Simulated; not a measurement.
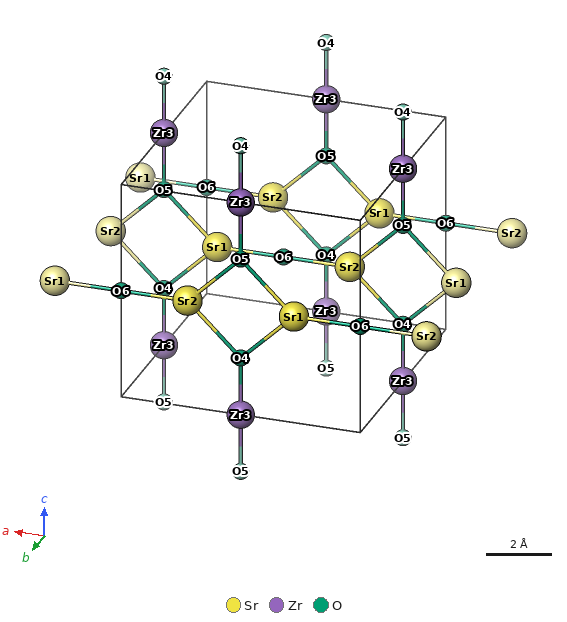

Fig. 1: The input geometry (ball-and-stick view of the cell 2 times as large as that of the calculation, set on its symmetry axes, seen at an oblique angle; neighbours outside the cell are drawn fainter; atoms are numbered from 1 in the order of the input). An atom can appear more than once, as a periodic image. Near neighbours in the periodic cell (some may lie outside the picture): Sr has 3 O at 2.18 to 2.44 Å; Zr has 2 O at 1.95 Å; O has 2 Sr at 2.44 Å and 1 Zr at 1.95 Å; O has 2 Sr at 2.18 Å.

Run report: Sr$_{2}$ZrO$_{3}$, single-point calculation

The run: single-point calculation of Sr$_{2}$ZrO$_{3}$ (Cmmm, 6 atoms in the cell). Method and program: DFT, PBE, plane waves, PAW, no spin polarisation.

The structure was made by a generator, so it may or may not be a known phase. Figures and captions count atoms from 1; the log counts them from 0 in places.

## Input file
```yaml
crystal:
  lattice:
    - [3.9991854402, -3.9369823167, 0.0]
    - [3.9991854402, 3.9369823167, 0.0]
    - [0.0, 0.0, 7.2841753686]
  atoms:
    - { symbol: Sr, position: [0.2773715593, 0.7226284407, 0.5] }
    - { symbol: Sr, position: [0.7226284407, 0.2773715593, 0.5] }
    - { symbol: Zr, position: [0.5, 0.5, 0.0] }
    - { symbol: O, position: [0.5, 0.5, 0.2671202879] }
    - { symbol: O, position: [0.5, 0.5, 0.7328797121] }
    - { symbol: O, position: [0.0, 0.0, 0.5] }
basis:
  ecutwfc: 420
kpoints:
  mp_grid: { grid: [8, 8, 6] }
hamiltonian:
  xc: pbe
scf:
  occupations: { method: gaussian, width: 0.1 }
  convergence: { dr2_threshold: 0.0001 }
  mixing: { algorithm: anderson, beta: 0.9 }
output:
  forces: true
  eigenvalues: true
  stress: true
```

Machine: 1 thread of Intel Xeon @ 2.50GHz (Skylake/Cascade Lake), 189 GiB of memory available, shared host.

Run as:
```bash
dft run input.yaml --threads 1 --pin off --max-ram 2560MiB --backend cpu --events-out ev --progress --plain --runs-dir out
```

## The program's output
```
Warning: scf.convergence.dr2_threshold = 1e-4 eV is looser than this run's default, which is 1e-7 eV or tighter. The error in the forces grows as the threshold's square root, so leave the key out unless less accurate forces are enough
Warning: output.stress: scf.convergence.dr2_threshold = 1e-4 eV is looser than the 6e-10 eV advised for a printed stress (1e-10 eV for each atom of the cell: 6). What an SCF threshold leaves in a stress goes as its square root, and in the free energy as the threshold itself, and one threshold admits the most on a small cell: of the crystals measured, under no hybrid functional and no lock of the moments, on runs that ended without the residual-converged pass, on stresses that held no estimate of that error, the worst erred by over 100 MPa in a component at 1e-7 eV an atom and by under 5 at 1e-10. Set scf.convergence.dr2_threshold to 6e-10 eV or tighter. The threshold is an SCF's pass mark: one that does not reach it within its budget of iterations ends unconverged, or closes short of it on a stop that the run arms, and scf.convergence.dr2_threshold's page says what that costs each kind of run
Engine: dft, x86_64-unknown-linux-gnu
Pseudopotentials: kind: paw
Pseudopotential: Sr, paw, valence charge 10, recommended cutoff 420 eV (normal), Sr.paw
Pseudopotential: Zr, paw, valence charge 12, recommended cutoff 420 eV (normal), Zr.paw
Pseudopotential: O, paw, valence charge 6, recommended cutoff 420 eV (normal), O.paw
Functional definition: PBE
  parameter kappa = 0.804
  parameter beta = 0.06672455060314922
  exchange = pbe_x(kappa = kappa, mu = beta*pi^2/3)
  correlation = pbe_c(beta = beta)
Crystal: 6 atoms, lattice volume = 229.375 Å³
Basis set: ecut = 420 eV, 4489 PW (Γ), exchange–correlation on 80×80×100 points (8 copies of the dense FFT grid, shifted against one another)
Bands: 31, of which v1, the nominal top of the filled ones, is band 25 counted from 1 (24 counted from 0)
Symmetry: 8 space group operations
Space group: Cmmm (ITA 65), of the structure as read, at distance tolerance 6.1e-5 Å
k-points: 84 of 384
Non-local potential: Sr, projectors of the file, l = 0: 3, l = 1: 2, l = 2: 2
Non-local potential: Zr, projectors of the file, l = 0: 3, l = 1: 2, l = 2: 2, l = 3: 2
Non-local potential: O, projectors of the file, l = 0: 2, l = 1: 2, l = 2: 1
PAW form: soft (Blöchl's): semilocal exchange-correlation on the pseudo side does not see the compensation charge
PAW one-centre angular grid: Sr, 110 points (default); XC on 64 Gauss nodes
PAW one-centre angular grid: Zr, 590 points (default); XC on 64 Gauss nodes
PAW one-centre angular grid: O, 110 points (default); XC on 64 Gauss nodes
Initial density: superposition of atomic densities (neutral atoms: chi_scale 0, normalization atom), corrected by the library's trained network
Initial wavefunctions: pseudopotential atomic-orbital guess
Functional: x = pbe(κ = 0.804, μ = 0.2195149727645171), c = pbe(β = 0.06672455060314922)
SCF iter   1: F=—  HF=-12977.193905 eV  |F-HF|=—  |Δ(HF+E_count)|=         —  Δρ=7.18e-3  dr2=2.23e-1  ethr=1.77e-3  ⟨swp⟩=8.0  Hψ=14067  notcnv=0
preconditioner: auto → LDOS  [metal: Δε(μ)=0.013 eV  Ē_g=4.520 eV  σ=0.100 eV  W_gap=0.07  n_scr=36 (ndim 8)  ℏωp=11.0 eV  f_vac=0.263  D(μ)=3.30/eV (n_scr^D=18)  β=0.9 kept]
SCF iter   2: F=—  HF=-12977.234699 eV  |F-HF|=—  |Δ(HF+E_count)|=   4.08e-2  Δρ=1.30e-2  dr2=4.14e-1  ethr=4.45e-4  ⟨swp⟩=3.0  Hψ=5440  notcnv=0  defer=20  κ⁻¹=1.0e0(r=1)
SCF iter   3: F=—  HF=-12977.183738 eV  |F-HF|=—  |Δ(HF+E_count)|=   5.10e-2  Δρ=6.64e-3  dr2=1.11e-1  ethr=4.45e-4  ⟨swp⟩=3.0  Hψ=4773  notcnv=0  defer=20  κ⁻¹=1.4e-1(r=2)
SCF iter   4: F=—  HF=-12977.169909 eV  |F-HF|=—  |Δ(HF+E_count)|=   1.38e-2  Δρ=3.04e-3  dr2=2.90e-2  ethr=2.22e-4  ⟨swp⟩=2.1  Hψ=4407  notcnv=0  defer=2  κ⁻¹=1.0e-1(r=3)
SCF iter   5: F=—  HF=-12977.165070 eV  |F-HF|=—  |Δ(HF+E_count)|=   4.84e-3  Δρ=1.11e-3  dr2=3.72e-3  ethr=5.81e-5  ⟨swp⟩=2.0  Hψ=3363  notcnv=0  defer=2  κ⁻¹=1.8e-2(r=4)
SCF iter   6: F=—  HF=-12977.164454 eV  |F-HF|=—  |Δ(HF+E_count)|=   6.16e-4  Δρ=2.66e-4  dr2=2.00e-4  ethr=7.44e-6  ⟨swp⟩=2.0  Hψ=3459  notcnv=0  defer=2  κ⁻¹=1.6e-3(r=5)
SCF iter   7: F=-12977.164513 eV  HF=-12977.164511 eV  |F-HF|=1.25e-6  |Δ(HF+E_count)|=   5.78e-5  Δρ=5.97e-5  dr2=1.40e-5  ethr=2.00e-7  ⟨swp⟩=6.8  Hψ=14310  notcnv=0
SCF 1 converged in 7 iterations: F = -12977.164513 eV  dr2 = 1.40e-5
  greatest PAW one-centre occupation: 0.995 electrons in one spin orbital (limit 2), on the Zr atom at site 2 (counted from 0), in its partial waves of l = 0
SCF converged after 7 iterations
Stability not checked: this state was not tested for a lower state beside it, because the mixer in use, unlike msr1, does not test its closes by its own steps (another_mixer; see scf.mixing.algorithm and scf.lower_state_search)
Free energy (F): -12977.164513 eV
Harris-Foulkes:  -12977.164511 eV  (|F-HF|=1.25e-6)
Internal energy: -12977.146490 eV  (E = F + TS)
E sigma→0 (E₀):  -12977.155501 eV
Entropy (-TS):   -0.018022 eV (-3.004 meV/atom)
Fermi energy:    2.929472 eV
--- Per-component energies (eV) ---
  E_band       = -623.194052
  E_kinetic    = 1346.256079
  E_local      = -5311.886343  (includes V_loc(G=0)·N_el)
  E_nonlocal   = 625.821255
  E_hartree    = 1889.011044
  E_xc         = -728.179813
  E_vxc        = -794.996056  (∫ρ·V_xc dr)
  E_paw        = -8815.788389  (= ΣΔE_a)
  E_vpaw       = -266.507724  (= ΣTr[D̂ρ^β])
  E_aug_tail   = 0.007250  (compensation charges beyond the density's cutoff)
  E_ewald      = -1982.387573
  E_smearing   = -0.018022  (= −TS)
  E_closure    = 0.000000  (closes the sum)
  Σ components = -12977.164513   (vs F -12977.164513, Δ=0.00e0)
--- Forces (eV/Å), atoms counted from 1 ---
  atom   1  Sr     0.00000000    -0.00107787     0.00000000
  atom   2  Sr     0.00000000     0.00107787     0.00000000
  atom   3  Zr    -0.00000000     0.00000000     0.00000000
  atom   4  O      0.00000000     0.00000000     0.00331446
  atom   5  O      0.00000000     0.00000000    -0.00331446
  atom   6  O      0.00000000     0.00000000     0.00000000
  max |Σ_I F_I| component: 1.18e-29 eV/Å
--- Stress (GPa, compression-positive) ---
        0.041337       0.000000       0.000000
        0.000000       0.011717       0.000000
        0.000000       0.000000       0.013214
  P = ⅓ Tr σ = 0.0221 GPa (0.221 kbar)
--- Band table (eV; the first three rows and the last of 84) ---
  k-point 0: bands = ["-47.4273", "-31.8232", "-31.7709", "-25.6122", "-25.5451", "-25.5229", "-15.8979", "-15.0633", "-14.4097", "-14.2201", "-14.0831", "-13.8814", "-13.6320", "-13.0182", "-11.2044", "-2.0331", "-1.2396", "-1.1077", "-0.6978", "-0.5110", "0.1512", "1.3855", "1.6382", "1.6779", "1.6896", "2.8822", "3.3606", "3.8835", "5.3726", "5.5791", "6.1461"]
  k-point 1: bands = ["-47.4273", "-31.8232", "-31.7709", "-25.6122", "-25.5448", "-25.5229", "-15.8721", "-15.1770", "-14.2713", "-14.2201", "-14.0831", "-13.8812", "-13.6321", "-13.0876", "-11.1810", "-2.0254", "-1.2905", "-1.1361", "-0.6403", "-0.4639", "0.1205", "1.3693", "1.5491", "1.6326", "1.8616", "2.8738", "3.3662", "3.7488", "5.4184", "5.5199", "6.1870"]
  k-point 2: bands = ["-47.4273", "-31.8233", "-31.7709", "-25.6122", "-25.5443", "-25.5229", "-15.8016", "-15.3691", "-14.2201", "-14.0831", "-14.0140", "-13.8806", "-13.6322", "-13.2593", "-11.1363", "-2.0094", "-1.3716", "-1.1839", "-0.5458", "-0.3766", "0.0612", "1.3351", "1.4526", "1.6216", "2.0703", "2.8573", "3.3753", "3.4717", "5.4129", "5.5280", "6.2459"]
  k-point 83: bands = ["-47.4273", "-31.8120", "-31.7820", "-25.6125", "-25.5440", "-25.5233", "-15.7354", "-15.5009", "-14.2752", "-14.0364", "-13.8999", "-13.8454", "-13.6176", "-13.3766", "-11.1044", "-2.0075", "-1.4642", "-1.1951", "-0.5370", "-0.4504", "0.0434", "1.4401", "1.6095", "1.6136", "3.0852", "3.4017", "3.4883", "4.5682", "4.9059", "4.9592", "5.3294"]
```

## Results in brief

| quantity | value |
| --- | --- |
| outcome | converged |
| space group (tolerance 0.01 Å) | Cmmm (65) |
| electrons treated | 50 |
| free energy | −12977.1645 eV |
| Fermi energy | 2.929 eV |
| gap on the k-point mesh | none (metallic) |
| pressure | 0.02 GPa |
| largest force (length of the vector) | 0.003 eV/Å |
| wall time | 76 s |
| peak memory | 0.72 GiB |

Settings chosen away from the usual ones: scf.convergence.dr2_threshold set to 0.0001; scf.mixing.algorithm set to anderson; scf.mixing.beta set to 0.9. These settings are looser than, or depart from, a standard set-up, so the numbers are not reference values for this system. Warnings of the run: the SCF threshold is loose for the printed forces; the SCF threshold is looser than advised for the printed stress.
